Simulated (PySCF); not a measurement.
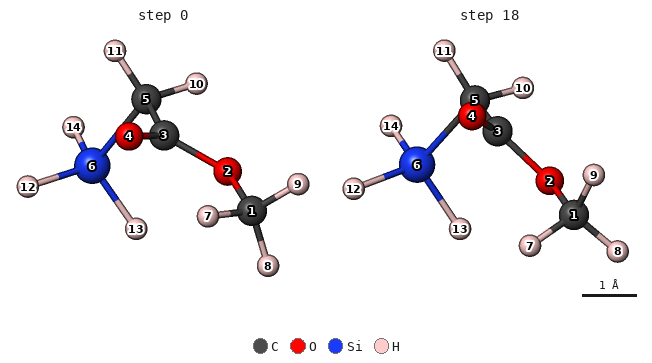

The structure of C₃H₈O₂Si before (left) and after (right) a relaxation, at one scale.

A ball-and-stick model, seen from a free direction.

The start comes from GFN2-xTB. Its atoms were then displaced at random by about 0.01 Å.

Theory: PBE0-D3(BJ)/def2-SVP geometry optimisation, gas phase (PySCF). 

Describe what moved and what it gained.

Over 18 geometry steps the energy falls by 3.59 kcal/mol. The atom that moves furthest after the best rigid fit is H9 (0.66 Å). Largest moves by element: H 0.66 Å, O 0.49 Å, C 0.16 Å, Si 0.04 Å. Some distances before and after: Si6–H12 1.453 → 1.493 Å, Si6–H13 1.458 → 1.492 Å, C3–C5 1.468 → 1.497 Å, C1–H8 1.121 → 1.096 Å. Among the angles between lasting bonds that change: C3–C5–Si6 107.8° → 113.0°, H7–C1–H9 112.9° → 108.2°, Si6–C5–H10 109.7° → 106.9°. Among other motions, groups turn about C1–O2 by about 50°.

Cost: the PBE0-D3(BJ)/def2-SVP geometry optimisation behind this (14 atoms in its input) took 2.2 min on one thread of Arm Neoverse V1, with a peak memory of 0.5 GiB. The host was shared, so the time is rough.
